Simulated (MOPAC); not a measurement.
# PM6-D3H4 (COSMO acetone) run of GeSiH4Cl2O (SMILES Cl[SiH2][O][GeH2][Cl])

What is the vertical singlet–triplet gap of GeSiH4Cl2O at PM6-D3H4 (COSMO acetone)? Input form: an ASE script.

Program for the calculation: MOPAC 23.2.5.

## (1) The molecule

GeSiH4Cl2O has 9 atoms, charge 0, and is taken as a singlet. As SMILES, `Cl[SiH2][O][GeH2][Cl]`. The shape comes from a force field and isn't a relaxed structure. This is one conformer, not always the lowest.

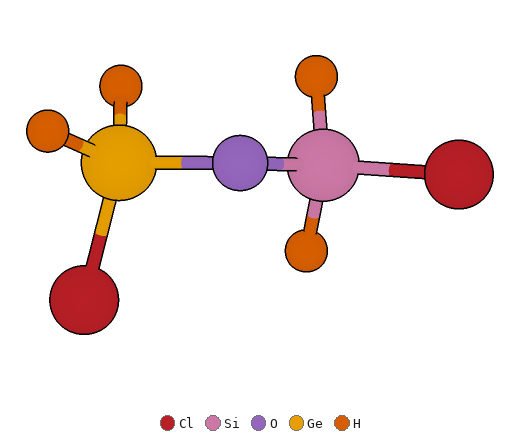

The structure, seen from a chosen angle (chlorine red, silicon pink, oxygen purple, germanium amber, hydrogen orange).

## (2) Energy and gradient at PM6-D3H4 (COSMO acetone)

File calc.py:

```python
from ase.calculators.mopac import MOPAC
from ase import Atoms

mol = Atoms(
    ['Cl', 'Si', 'O', 'Ge', 'Cl', 'H', 'H', 'H', 'H'],
    positions=[
        [-2.237900, 0.221700, 2.441000],
        [-1.135800, 0.344200, 0.684000],
        [0.168000, -0.727100, 0.825700],
        [1.216100, -0.548700, -0.680700],
        [2.316400, 1.254900, -0.640400],
        [-1.970700, -0.033200, -0.459100],
        [-0.626700, 1.728100, 0.500500],
        [0.249000, -0.537000, -1.925000],
        [2.110000, -1.749100, -0.763100],
    ],
)
calc = MOPAC(label="job", method="PM6-D3H4", task="1SCF GRADIENTS RELSCF=0.01 EPS=20.5 MMOK AUX(PRECISION=6) THREADS=1")
mol.calc = calc
energy = mol.get_potential_energy()
print("E =", round(energy, 6), "eV")
print("forces (eV/A):")
for sym, f in zip(mol.get_chemical_symbols(), mol.get_forces()):
    print(f"{sym:2s} {f[0]:10.5f} {f[1]:10.5f} {f[2]:10.5f}")
print("dipole (e A):", mol.get_dipole_moment().round(4))
homo, lumo = calc.get_homo_lumo_levels()
print(f"HOMO {homo:.3f} eV, LUMO {lumo:.3f} eV, gap {lumo - homo:.3f} eV")
print("heat of formation (kcal/mol): %.4f" % (calc.get_final_heat_of_formation() / 0.0433641153))
```

Run with:

```
$ export ASE_MOPAC_COMMAND="mopac PREFIX.mop > /dev/null 2>&1"
$ python calc.py
```

The program printed:

```text
E = 2.386075 eV
forces (eV/A):
Cl    0.10253   -0.00458   -0.16016
Si   -2.87797    1.07923    2.19785
O    -0.51872    1.28295   -0.76469
Ge    2.30171   -2.99924   -3.43969
Cl    0.44035    0.78895    0.27645
H     0.03484   -0.06374    0.25467
H    -0.16044   -0.47650    0.17440
H     0.45852    0.33828    0.96460
H     0.21917    0.05464    0.49656
dipole (e A): [ 0.2221 -0.3802 -1.0737]
HOMO -10.652 eV, LUMO -0.843 eV, gap 9.809 eV
heat of formation (kcal/mol): 55.0242
```

The calculator wrote job.mop:

```
PM6-D3H4 1SCF GRADIENTS RELSCF=0.01 EPS=20.5 MMOK AUX(PRECISION=6) THREADS=1 DISP RELSCF=0.0001 
Title: ASE calculation

 Cl -2.2379 1 0.2217 1 2.441 1
 Si -1.1358 1 0.3442 1 0.684 1
 O  0.168 1 -0.7271 1 0.8257 1
 Ge 1.2161 1 -0.5487 1 -0.6807 1
 Cl 2.3164 1 1.2549 1 -0.6404 1
 H  -1.9707 1 -0.0332 1 -0.4591 1
 H  -0.6267 1 1.7281 1 0.5005 1
 H  0.249 1 -0.537 1 -1.925 1
 H  2.11 1 -1.7491 1 -0.7631 1
```

Wall time 0.28 s (1 thread of Arm Neoverse N1, shared host).

## (3) The triplet, same level

File job.py:

```python
from ase.calculators.mopac import MOPAC
from ase import Atoms

atoms = Atoms(
    ['Cl', 'Si', 'O', 'Ge', 'Cl', 'H', 'H', 'H', 'H'],
    positions=[
        [-2.237900, 0.221700, 2.441000],
        [-1.135800, 0.344200, 0.684000],
        [0.168000, -0.727100, 0.825700],
        [1.216100, -0.548700, -0.680700],
        [2.316400, 1.254900, -0.640400],
        [-1.970700, -0.033200, -0.459100],
        [-0.626700, 1.728100, 0.500500],
        [0.249000, -0.537000, -1.925000],
        [2.110000, -1.749100, -0.763100],
    ],
)
mopac = MOPAC(label="job", method="PM6-D3H4", task="1SCF GRADIENTS EPS=20.5 OPEN(2,2) RELSCF=0.01 MMOK AUX(PRECISION=9) THREADS=1 TRIPLET", charge=0)
atoms.calc = mopac
energy = atoms.get_potential_energy()
print(f"heat of formation: {energy:.6f} eV")
```

Run with:

```
$ export ASE_MOPAC_COMMAND="mopac PREFIX.mop > /dev/null 2>&1"
$ python job.py
```

The program printed:

```text
heat of formation: 6.316184 eV
```

The calculator wrote job.mop:

```
PM6-D3H4 1SCF GRADIENTS EPS=20.5 OPEN(2,2) RELSCF=0.01 MMOK AUX(PRECISION=9) THREADS=1 TRIPLET DISP RELSCF=0.0001 
Title: ASE calculation

 Cl -2.2379 1 0.2217 1 2.441 1
 Si -1.1358 1 0.3442 1 0.684 1
 O  0.168 1 -0.7271 1 0.8257 1
 Ge 1.2161 1 -0.5487 1 -0.6807 1
 Cl 2.3164 1 1.2549 1 -0.6404 1
 H  -1.9707 1 -0.0332 1 -0.4591 1
 H  -0.6267 1 1.7281 1 0.5005 1
 H  0.249 1 -0.537 1 -1.925 1
 H  2.11 1 -1.7491 1 -0.7631 1
```

Run time: 0.6 s. Hardware: 1 thread of Arm Neoverse N1, shared host.

## (4) Results

Level: PM6-D3H4 (COSMO acetone).

| quantity | value |
| --- | --- |
| singlet: total energy | -36.87163 Eh |
| singlet: dipole moment | 5.57 D |
| singlet: HOMO energy | -10.65 eV |
| singlet: LUMO energy | -0.84 eV |
| singlet: HOMO–LUMO gap | 9.81 eV |
| singlet: dispersion energy | -4.28 kJ/mol |
| singlet: heat of formation at this unrelaxed shape | 55.0 kcal/mol |
| singlet: largest force on an atom | 5.111 eV/Å |
| triplet: total energy | -36.72720 Eh |
| triplet: dipole moment | 7.02 D |
| triplet: dispersion energy | -4.28 kJ/mol |
| triplet: heat of formation at this unrelaxed shape | 145.7 kcal/mol |
| triplet: largest force on an atom | 4.323 eV/Å |
| vertical energy of the triplet above the singlet | 3.930 eV |

**Reading.** At this shape the triplet lies 3.93 eV (91 kcal/mol) above the singlet. The largest force (singlet) is 5.11 eV/Å: the shape isn't a stationary point for this species at this level.
